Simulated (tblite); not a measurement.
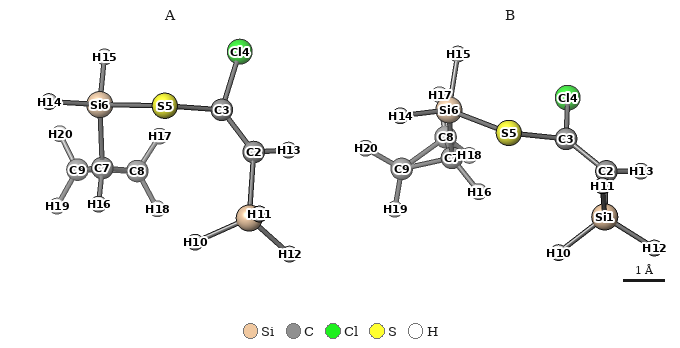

Two geometries of C5H11ClSSi2, drawn at one scale. One is the start of a relaxation, the other its converged end. Style: ball-and-stick. Shown at a tilt.

Theory: tblite, GFN2-xTB geometry optimisation, gas phase. 

**Which one is relaxed?**

Structure B is the relaxed one. Over 232 geometry steps the energy falls by 0.233 eV. The atom that moves furthest after the best rigid fit is H18 (2.03 Å). Largest moves by element: H 2.03 Å, C 1.41 Å, Cl 1.35 Å, Si 1.04 Å, S 0.69 Å. Near-neighbour distances that change, for instance: Cl4–Si6 3.766 → 3.126 Å, Si1–S5 3.519 → 3.282 Å, Si1–C2 1.838 → 1.880 Å, Si1–H10 1.498 → 1.463 Å. Among the angles between lasting bonds that change: Si1–C2–H13 110.1° → 120.0°, S5–Si6–H14 108.2° → 100.0°, Si1–C2–C3 130.0° → 122.0°. Among other motions, torsion angles change about Si6–C7 by about 50°, C3–S5 by about 45°. The run took 5 s on 1 thread of Arm Neoverse N1 (shared host).
